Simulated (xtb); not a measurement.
**Single-point calculation of AuPF$_{4}$**

- system: AuPF$_{4}$
- method: GFN1-xTB (xtb 6.7.1)

The geometry comes from this level: GFN2-xTB.

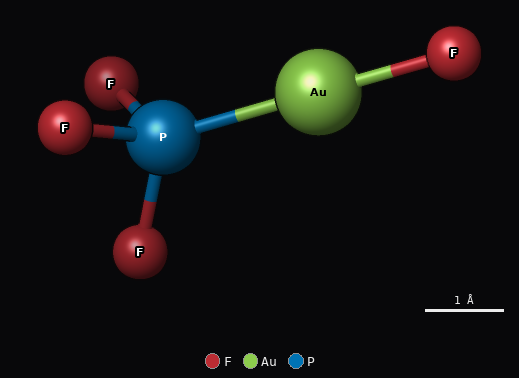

The structure (ball-and-stick view, seen at a tilt). Sticks mark near contacts.

The input (coord):
```
$coord angs
     0.9728800    -2.9635000     1.5268600  F
     0.4404400    -1.3249000     0.6856800  Au
    -0.1761800     0.5519700    -0.2866500  P
    -1.3701300     0.5753100    -1.3128400  F
     0.8148800     1.3870800    -1.1811500  F
    -0.6818900     1.7740500     0.5681000  F
$end
```

Run on 1 thread of Intel Xeon (Granite Rapids), 176 GiB of memory available, shared host.

Run as:
```bash
xtb coord -c 0 --pop --gfn 1 --scc > out.txt
```

What the program printed:
```
* xtb version 6.7.1
   ID    Z sym.   atoms
    1    9 F      1, 4-6
    2   79 Au     2
    3   15 P      3

           -------------------------------------------------
          |                Calculation Setup                |
           -------------------------------------------------

          program call               : xtb coord -c 0 --pop --gfn 1 --scc
          coordinate file            : coord
          omp threads                :                     1

           -------------------------------------------------
          |                 G F N 1 - x T B                 |
           -------------------------------------------------

      * Hamiltonian:
        H0-scaling (s, p, d)           1.850000    2.250000    2.000000
        zeta-weighting                 0.000000
      * Dispersion:
        s8                             2.400000
        a1                             0.630000
        a2                             5.000000
        s9                             0.000000
      * Repulsion:
        kExp                           1.500000
        rExp                           1.000000
      * Coulomb:
        alpha                          2.000000
        third order                    atomic
        anisotropic                    false
      * Halogen bond correction:
        rad-scale                      1.300000
        damping                        0.440000

          ...................................................
          :                      SETUP                      :
          :.................................................:
          :  # basis functions                  36          :
          :  # atomic orbitals                  34          :
          :  # shells                           14          :
          :  # electrons                        44          :
          :  # halogen bonds                     0          :
          :  max. iterations                   250          :
          :  Hamiltonian                  GFN1-xTB          :
          :  restarted?                      false          :
          :  GBSA solvation                  false          :
          :  PC potential                    false          :
          :  electronic temp.          300.0000000     K    :
          :  accuracy                    1.0000000          :
          :  -> integral cutoff          0.2500000E+02      :
          :  -> integral neglect         0.1000000E-07      :
          :  -> SCF convergence          0.1000000E-05 Eh   :
          :  -> wf. convergence          0.2000000E-04 e    :
          :  Broyden damping             0.4000000          :
          :  net charge                          0          :
          :  unpaired electrons                  0          :
          ...................................................

 iter      E             dE          RMSdq      gap      omega  full diag
   1    -27.2647005 -0.272647E+02  0.931E+00    3.86       0.0  T
   2    -27.3001261 -0.354256E-01  0.525E+00    4.03       1.0  T
   3    -26.7771234  0.523003E+00  0.524E+00    2.18       1.0  T
   4    -27.2415590 -0.464436E+00  0.227E+00    4.09       1.0  T
   5    -27.3334590 -0.919000E-01  0.355E-01    3.73       1.0  T
   6    -27.3350082 -0.154917E-02  0.220E-01    3.68       1.0  T
   7    -27.3350274 -0.191978E-04  0.217E-01    3.67       1.0  T
   8    -27.3356863 -0.658905E-03  0.396E-02    3.63       1.0  T
   9    -27.3357070 -0.207535E-04  0.301E-03    3.61      13.5  T
  10    -27.3357072 -0.124647E-06  0.496E-04    3.62      82.3  T
  11    -27.3357072 -0.280233E-08  0.227E-05    3.62    1794.9  T
  12    -27.3357072  0.568434E-12  0.183E-05    3.62    2233.7  T

   *** convergence criteria satisfied after 12 iterations ***

         #    Occupation            Energy/Eh            Energy/eV
      -------------------------------------------------------------
         1        2.0000           -0.9740868             -26.5063
       ...           ...                  ...                  ...
        16        2.0000           -0.5110910             -13.9075
        17        2.0000           -0.5110858             -13.9074
        18        2.0000           -0.4779613             -13.0060
        19        2.0000           -0.4779580             -13.0059
        20        2.0000           -0.4639367             -12.6244
        21        2.0000           -0.4639099             -12.6236
        22        2.0000           -0.4489278             -12.2159 (HOMO)
        23                         -0.3160531              -8.6002 (LUMO)
        24                         -0.3160159              -8.5992
        25                         -0.2503217              -6.8116
        26                         -0.1704202              -4.6374
        27                         -0.1696054              -4.6152
       ...                                ...                  ...
        34                          0.7415534              20.1787
      -------------------------------------------------------------
                  HL-Gap            0.1328747 Eh            3.6157 eV
             Fermi-level           -0.3824904 Eh          -10.4081 eV

 SCC (total)                   0 d,  0 h,  0 min,  0.006 sec
 SCC setup                      ...        0 min,  0.000 sec (  0.963%)
 Dispersion                     ...        0 min,  0.000 sec (  0.352%)
 classical contributions        ...        0 min,  0.000 sec (  0.165%)
 integral evaluation            ...        0 min,  0.001 sec ( 24.339%)
 iterations                     ...        0 min,  0.002 sec ( 33.946%)
 molecular gradient             ...        0 min,  0.002 sec ( 38.545%)
 printout                       ...        0 min,  0.000 sec (  1.596%)

         :::::::::::::::::::::::::::::::::::::::::::::::::::::
         ::                     SUMMARY                     ::
         :::::::::::::::::::::::::::::::::::::::::::::::::::::
         :: total energy             -27.299397813926 Eh    ::
         :: gradient norm              0.031120522954 Eh/a0 ::
         :: HOMO-LUMO gap              3.615705359582 eV    ::
         ::.................................................::
         :: SCC energy               -27.335707170971 Eh    ::
         :: -> electrostatic           0.106334176944 Eh    ::
         :: repulsion energy           0.038203929592 Eh    ::
         :: dispersion energy         -0.001894572547 Eh    ::
         :: halogen bond corr.         0.000000000000 Eh    ::
         :: add. restraining           0.000000000000 Eh    ::
         :: total charge               0.000000000000 e     ::
         :::::::::::::::::::::::::::::::::::::::::::::::::::::

           -------------------------------------------------
          |                Property Printout                |
           -------------------------------------------------

    * Orbital Energies and Occupations

         #    Occupation            Energy/Eh            Energy/eV
      -------------------------------------------------------------
         1        2.0000           -0.9740868             -26.5063
       ...           ...                  ...                  ...
        10        2.0000           -0.6416497             -17.4602
        11        2.0000           -0.6148435             -16.7307
        12        2.0000           -0.6136535             -16.6984
        13        2.0000           -0.6135681             -16.6960
        14        2.0000           -0.5861435             -15.9498
        15        2.0000           -0.5197490             -14.1431
        16        2.0000           -0.5110910             -13.9075
        17        2.0000           -0.5110858             -13.9074
        18        2.0000           -0.4779613             -13.0060
        19        2.0000           -0.4779580             -13.0059
        20        2.0000           -0.4639367             -12.6244
        21        2.0000           -0.4639099             -12.6236
        22        2.0000           -0.4489278             -12.2159 (HOMO)
        23                         -0.3160531              -8.6002 (LUMO)
        24                         -0.3160159              -8.5992
        25                         -0.2503217              -6.8116
        26                         -0.1704202              -4.6374
        27                         -0.1696054              -4.6152
        28                         -0.0065135              -0.1772
        29                          0.0996993               2.7130
        30                          0.1020521               2.7770
        31                          0.1095005               2.9797
        32                          0.4814208              13.1001
        33                          0.7380007              20.0820
        34                          0.7415534              20.1787
      -------------------------------------------------------------
                  HL-Gap            0.1328747 Eh            3.6157 eV
             Fermi-level           -0.3824904 Eh          -10.4081 eV

  Mulliken/CM5 charges         n(s)   n(p)   n(d)
     1F    -0.40548 -0.46572   1.857  5.549  0.000
     2Au    0.41322  0.59975   0.904  0.347  9.336
     3P     0.39591  0.22480   1.740  1.883  0.981
     4F    -0.13464 -0.11971   1.765  5.369  0.000
     5F    -0.13409 -0.11911   1.765  5.369  0.000
     6F    -0.13492 -0.12001   1.765  5.369  0.000

Wiberg/Mayer (AO) data.
largest (>0.10) Wiberg bond orders for each atom

 ---------------------------------------------------------------------------
     #   Z sym  total        # sym  WBO       # sym  WBO       # sym  WBO
 ---------------------------------------------------------------------------
     1   9 F    1.018 --     2 Au   0.969
     2  79 Au   1.823 --     1 F    0.969     3 P    0.673
     3  15 P    4.452 --     4 F    1.251     5 F    1.251     6 F    1.250
                             2 Au   0.673
     4   9 F    1.400 --     3 P    1.251
     5   9 F    1.401 --     3 P    1.251
     6   9 F    1.400 --     3 P    1.250
 ---------------------------------------------------------------------------

Topologies differ in total number of bonds
Writing topology from bond orders to xtbtopo.mol

 dipole moment from electron density (au)
     X       Y       Z
  -0.2977   0.9499  -0.4919  total (Debye):    2.822

           -------------------------------------------------
          | TOTAL ENERGY              -27.299397813926 Eh   |
          | GRADIENT NORM               0.031120522954 Eh/α |
          | HOMO-LUMO GAP               3.615705359582 eV   |
           -------------------------------------------------

------------------------------------------------------------------------
------------------------------------------------------------------------
 total:
 *  cpu-time:     0 d,  0 h,  0 min,  0.010 sec
 * ratio c/w:     1.000 speedup
 SCF:
 *  cpu-time:     0 d,  0 h,  0 min,  0.006 sec
 * ratio c/w:     1.000 speedup
```

Standard error:
```
normal termination of xtb
```

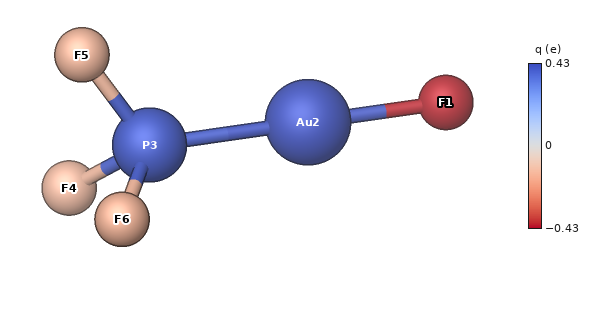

Mulliken charges, as the colour of each atom (ball-and-stick view, seen at a tilt; atoms are numbered from 1 in the order of the input). By element: F −0.41 to −0.13, Au +0.41 and P +0.40 e.

Results in brief:

```json
{"quantity": "outcome", "value": "converged"}
{"quantity": "electrons treated", "value": "44"}
{"quantity": "total energy", "value": "−27.299398 hartree"}
{"quantity": "dispersion energy", "value": "−0.001895 hartree"}
{"quantity": "basis functions", "value": "36"}
{"quantity": "HOMO", "value": "−12.22 eV"}
{"quantity": "LUMO", "value": "−8.60 eV"}
{"quantity": "dipole moment", "value": "2.82 D"}
{"quantity": "peak memory", "value": "0.068 GiB"}
```
